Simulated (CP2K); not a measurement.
**PM6 run of CHBBrNO (SMILES [H]/N=C1/OB1Br)**

Aim: the vertical electron affinity of CHBBrNO at PM6, from 2 runs. 

The calculation is run with CP2K 2026.2.

2 further runs of the same task are left out: 1 that didn't finish, 1 set aside as unsound or not needed.

**1. The molecule**

CHBBrNO has 6 atoms, charge 0, and is taken as a singlet. As SMILES, `[H]/N=C1/OB1Br`. The coordinates come from a GFN2-xTB relaxation.

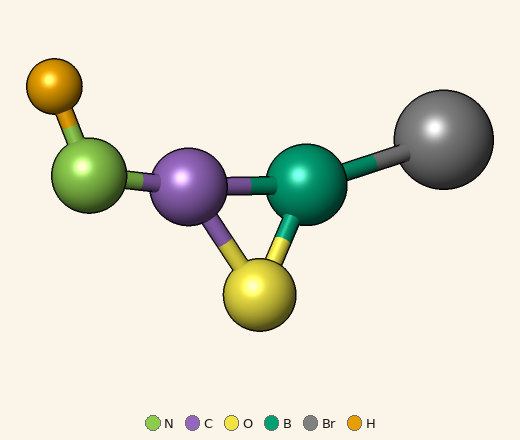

Viewed from a chosen angle; nitrogen green, carbon purple, oxygen yellow, boron teal, bromine grey, hydrogen amber.

**2. Energy and gradient at PM6**

File job.inp:

```
&GLOBAL
   PROJECT_NAME job
   RUN_TYPE ENERGY_FORCE
   PRINT_LEVEL MEDIUM
&END
&FORCE_EVAL
   METHOD QS
   &DFT
      CHARGE 0
      MULTIPLICITY 1
      &QS
         METHOD PM6
         EPS_DEFAULT 1.0E-10
         &SE
            &COULOMB
               CUTOFF [angstrom] 50
               RC_RANGE [angstrom] 0
            &END
            &EXCHANGE
               CUTOFF [angstrom] 50
               RC_RANGE [angstrom] 0
            &END
         &END
      &END
      &POISSON
         PERIODIC NONE
         POISSON_SOLVER ANALYTIC
      &END
      &SCF
         SCF_GUESS ATOMIC
         EPS_SCF 1.0E-07
         MAX_SCF 50
         &OT ON
            MINIMIZER DIIS
            PRECONDITIONER FULL_ALL
         &END
         &OUTER_SCF
            EPS_SCF 1.0E-07
            MAX_SCF 5
         &END
      &END
      &PRINT
         &MOMENTS
            PERIODIC F
            REFERENCE COM
            MAX_MOMENT 1
         &END
         &MO_CUBES
            NLUMO 3
            NHOMO -1
            WRITE_CUBE F
         &END
         &HIRSHFELD OFF
         &END
      &END
   &END
   &SUBSYS
      &CELL
         ABC [angstrom] 18.5 18 20.1
         PERIODIC NONE
      &END
      &COORD
         SCALED T
         N    0.47633405   0.45375056   0.58911741
         C    0.50677351   0.47322278   0.53695522
         O    0.56773730   0.44353889   0.50580348
         B    0.53676000   0.50304444   0.47405522
         Br   0.55497351   0.55646111   0.39790547
         H    0.43226270   0.48410611   0.60209453
      &END
   &END
   &PRINT
      &FORCES ON
      &END
   &END
&END
```

Command:

```bash
$ OMP_NUM_THREADS=1 cp2k.psmp -i job.inp -o job.out
```

The program printed:

```text
CP2K| version string:                                       CP2K version 2026.2
[...]
 GLOBAL| Method name                                                        CP2K
[...]
 GLOBAL| Run type                                                   ENERGY_FORCE
[...]
                             - Atoms:                                          6
[...]
                             - Spherical basis functions:                     26
[...]
 Number of electrons:                                                         26
[...]
     1 OT DIIS     0.15E+00    0.0     0.31473018       -28.3053020444 -2.83E+01
[...]
    11 OT DIIS     0.15E+00    0.0     0.00000003       -32.6848276494 -9.95E-13
  *** SCF run converged in    11 steps ***
  Core-core repulsion energy [eV]:                           1490.97829970799989
  Core Hamiltonian energy [eV]:                             -1429.11382415627781
  Two-electron integral energy [eV]:                        -1902.52773401121453
  Electronic energy [eV]:                                   -2380.37769116188520
  Total energy [eV]:                                         -889.39939145388507
  Atomic reference energy [eV]:                               889.22156947153735
  Heat of formation [kcal/mol]:                                -4.10067265438894
[...]
 SE_DIPOLE| Moment [Debye]          1.39684655      -2.38857635       1.28674080
 SE_DIPOLE| Derivative [a.u.]       0.00000000       0.00000000       0.00000000
 *** WARNING in qs_scf_post_se.F:140 :: Printing of MO cube files not ***
 *** implemented for Semi-Empirical method.                           ***
 ENERGY| Total FORCE_EVAL ( QS ) energy [hartree]            -32.684827649425031
 FORCES| Atomic forces [hartree/bohr]
 FORCES|   Atom     x               y               z               |f|
 FORCES|      1 -1.46817913E-02 -6.57477907E-03  2.43461410E-02   2.91807693E-02
 FORCES|      2 -4.05430651E-02  1.76279945E-02  2.43513605E-02   5.04725180E-02
 FORCES|      3  5.29671098E-02 -4.66260944E-02 -3.62442800E-03   7.06586434E-02
 FORCES|      4  1.07717273E-02  3.38488606E-02 -5.25771028E-02   6.34517707E-02
 FORCES|      5 -2.94528996E-03  4.23149261E-03 -1.73011760E-03   5.43815866E-03
 FORCES|      6 -5.56869081E-03 -2.50747417E-03  9.23414692E-03   1.10710078E-02
 FORCES| Sum    -1.14491749E-16 -1.38777878E-16 -5.82867088E-16
 FORCES| Total atomic force                                       6.10001395E-16
[...]
```

Run time: 1.9 s. Hardware: 1 thread of Intel Xeon Platinum 8375C at 2.90GHz (Ice Lake), shared host; peak memory 0.19 GiB.

**3. The doublet anion**

File job.inp:

```
&GLOBAL
 PROJECT job
 RUN_TYPE ENERGY_FORCE
 PRINT_LEVEL MEDIUM
&END GLOBAL
&FORCE_EVAL
 METHOD QUICKSTEP
 &DFT
  CHARGE -1
  MULTIPLICITY 2
  SPIN_POLARIZED T
  &QS
   METHOD PM6
   EPS_DEFAULT 1.0E-10
   &SE
    &COULOMB
     CUTOFF [angstrom] 50
     RC_RANGE [angstrom] 0
    &END COULOMB
    &EXCHANGE
     CUTOFF [angstrom] 50
     RC_RANGE [angstrom] 0
    &END EXCHANGE
   &END SE
  &END QS
  # cluster boundary conditions
  &POISSON
   PERIODIC NONE
   POISSON_SOLVER ANALYTIC
  &END POISSON
  &SCF
   SCF_GUESS ATOMIC
   EPS_SCF 1.0E-07
   MAX_SCF 150
   ADDED_MOS 8
   &DIAGONALIZATION
    ALGORITHM STANDARD
   &END DIAGONALIZATION
   &MIXING
    METHOD DIRECT_P_MIXING
    ALPHA 0.4
   &END MIXING
  &END SCF
  &PRINT
   &MOMENTS
    PERIODIC F
    REFERENCE COM
    MAX_MOMENT 1
   &END MOMENTS
   &MO ON
    ENERGIES T
    OCCUPATION_NUMBERS T
    NDIGITS 6
    &EACH
     QS_SCF 0
    &END EACH
    ADD_LAST NUMERIC
   &END MO
   &HIRSHFELD OFF
   &END HIRSHFELD
  &END PRINT
 &END DFT
 &SUBSYS
  &CELL
   ABC 18.5 18 20.1
   PERIODIC NONE
  &END CELL
  &COORD
   SCALED T
   N    0.47633405   0.45375056   0.58911741
   C    0.50677351   0.47322278   0.53695522
   O    0.56773730   0.44353889   0.50580348
   B    0.53676000   0.50304444   0.47405522
   Br   0.55497351   0.55646111   0.39790547
   H    0.43226270   0.48410611   0.60209453
  &END COORD
 &END SUBSYS
 &PRINT
  &FORCES ON
  &END FORCES
 &END PRINT
&END FORCE_EVAL
```

Command:

```bash
$ OMP_NUM_THREADS=1 cp2k.psmp -i job.inp -o job.out
```

The program printed:

```text
CP2K| version string:                                       CP2K version 2026.2
[...]
 GLOBAL| Method name                                                        CP2K
[...]
 GLOBAL| Run type                                                   ENERGY_FORCE
[...]
                             - Atoms:                                          6
[...]
                             - Spherical basis functions:                     26
[...]
 Number of electrons:                                                         14
[...]
     1 P_Mix/Diag. 0.40E+00    0.0     0.55190486       -26.9557893548 -2.70E+01
[...]
    27 DIIS/Diag.  0.69E-07    0.0     0.00000004       -32.7576525363 -2.13E-13
  *** SCF run converged in    27 steps ***
  Core-core repulsion energy [eV]:                           1490.97829970799989
  Core Hamiltonian energy [eV]:                             -1464.75593346541200
  Two-electron integral energy [eV]:                        -1835.20684729470463
  Electronic energy [eV]:                                   -2382.35935711276443
  Total energy [eV]:                                         -891.38105740476431
  Atomic reference energy [eV]:                               889.22156947153735
  Heat of formation [kcal/mol]:                               -49.79897872215392
[...]
 SE_DIPOLE| Moment [Debye]          0.57106260      -2.38190355       2.20964146
 SE_DIPOLE| Derivative [a.u.]       0.00000000       0.00000000       0.00000000
 ENERGY| Total FORCE_EVAL ( QS ) energy [hartree]            -32.757652536293044
 FORCES| Atomic forces [hartree/bohr]
 FORCES|   Atom     x               y               z               |f|
 FORCES|      1 -2.32430776E-02 -2.40009777E-02  5.47250558E-02   6.41180108E-02
 FORCES|      2 -2.63293705E-02  1.92631081E-02  6.46606293E-03   3.32582780E-02
 FORCES|      3  4.70033756E-02 -5.68105420E-02  1.52187943E-02   7.52885563E-02
 FORCES|      4  3.81525583E-03  4.63136321E-02 -5.95430625E-02   7.55306890E-02
 FORCES|      5  1.99301854E-03  1.46671933E-02 -1.98229393E-02   2.47395959E-02
 FORCES|      6 -3.23920195E-03  5.67586187E-04  2.95608877E-03   4.42188242E-03
 FORCES| Sum     5.55111512E-17  6.93889390E-16 -5.55111512E-17
 FORCES| Total atomic force                                       6.98316162E-16
[...]
```

Run time: 1.1 s. Hardware: 1 thread of Intel Xeon Platinum 8375C at 2.90GHz (Ice Lake), shared host; peak memory 0.18 GiB.

**4. Outcome**

At PM6:

| quantity | value |
| --- | --- |
| singlet CHBBrNO: total energy | -32.68483 Eh |
| singlet CHBBrNO: dipole moment | 3.05 D |
| singlet CHBBrNO: heat of formation at this unrelaxed shape | -4.1 kcal/mol |
| singlet CHBBrNO: largest force on an atom | 3.633 eV/Å |
| doublet anion: total energy | -32.75765 Eh |
| doublet anion: HOMO energy (highest over α and β) | -2.23 eV |
| doublet anion: LUMO energy (lowest over α and β) | 4.68 eV |
| doublet anion: heat of formation at this unrelaxed shape | -49.8 kcal/mol |
| doublet anion: largest force on an atom | 3.884 eV/Å |
| vertical electron affinity (to the doublet anion) | 1.982 eV |

What this shows: At fixed nuclei the extra electron is bound by 1.98 eV (191 kJ/mol). The largest force (singlet CHBBrNO) is 3.63 eV/Å: the shape isn't a stationary point for this species at this level. A minimal valence basis can't be trusted even for the sign of an electron affinity.
